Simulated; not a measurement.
BCl: single-point calculation

- system: BCl
- method: B3LYP/def2-SVPD, RKS, dispersion D3(BJ)

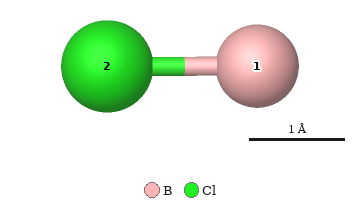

**Figure 1.** The input geometry (ball-and-stick view, seen on its broad side; atoms are numbered from 1 in the order of the input).

## Summary

| quantity | value |
| --- | --- |
| outcome | converged |
| total energy | −484.830067 hartree |
| SCF energy | −484.828201 hartree |
| dispersion energy | −0.001866 hartree |
| basis functions | 94 |
| SCF solution under orbital rotations | stable |
| hardware | 1 thread of Intel Xeon @ 2.50GHz (Skylake/Cascade Lake), 189 GiB of memory available, shared host |
| wall time | 3.6 s |
| peak memory | 0.15 GiB |

## Input
```yaml
crystal:
  periodic: [false, false, false]
  atoms:
    - {symbol: B, position_ang: [0.113460, 4.352050, -0.689600]}
    - {symbol: Cl, position_ang: [0.349220, 2.840330, -1.081950]}
basis:
  gaussian:
    orbitals: def2-SVPD
    ghost_atoms: [{symbol: B, position_ang: [0.106420, -1.828070, -0.044700]}, {symbol: Cl, position_ang: [-0.398500, -2.712300, 1.163040]}]
hamiltonian:
  xc: {name: B3LYP}
  dispersion: d3bj
```

Launched with:
```bash
dft run run.yaml --threads 1 --pin off --max-ram 2610MiB --events-out events.jsonl --progress --plain --runs-dir runs
```

## Log
```
Functional definition: B3LYP
  name "B3LYP"
  parameter a0 = 0.2
  parameter ax = 0.72
  parameter ac = 0.81
  exchange = (1 - a0 - ax)*slater_x + ax*b88_x + a0*exact_x
  correlation = (1 - ac)*vwn_rpa_c + ac*lyp_c
765 factors; their error is unknown
mean field evaluation 1: about -13192.2500 eV, gradient 1.2e1 eV
mean field evaluation 2: about -13192.0647 eV, gradient 1.5e1 eV
mean field evaluation 4: about -13192.7882 eV, gradient 3.5e-1 eV
mean field evaluation 8: about -13192.8472 eV, gradient 1.4e-3 eV
mean field -13192.84724210 eV, -484.8281937142 hartree, gradient 7.2e-5 eV, S^2 0.000000; 0 other end points of the search recorded, 0 dependent functions left out
reference -13192.84743717 eV, -484.8282008828 hartree; 11, 11 occupied and 83, 83 virtual orbitals, 765 factors
Total energy: -13192.89821116 eV, -484.8300667926 hartree
```
